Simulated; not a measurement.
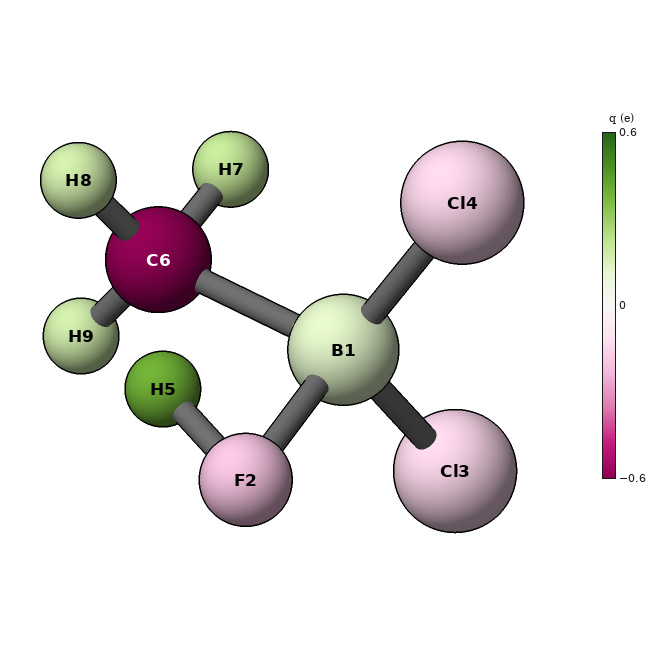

Atoms are coloured by their Mulliken charges. The geometry was computed by a saddle-point search with PBE0-D4/def2-TZVP. Method: RKS PBE0-D4/def2-TZVP.

Give the Mulliken charges atom by atom.

```json
{"atom": "B1", "value (e)": "0.13"}
{"atom": "F2", "value (e)": "−0.21"}
{"atom": "Cl3", "value (e)": "−0.15"}
{"atom": "Cl4", "value (e)": "−0.15"}
{"atom": "H5", "value (e)": "0.40"}
{"atom": "C6", "value (e)": "−0.59"}
{"atom": "H7", "value (e)": "0.21"}
{"atom": "H8", "value (e)": "0.18"}
{"atom": "H9", "value (e)": "0.18"}
```

Mulliken values depend strongly on the basis set and can even reverse the polarity of a bond.

Timing: the PBE0-D4/def2-TZVP vibrational analysis behind this (9 atoms in its input) needed 67 s (wall time) on 4 threads (processor not recorded). The program was a development build.
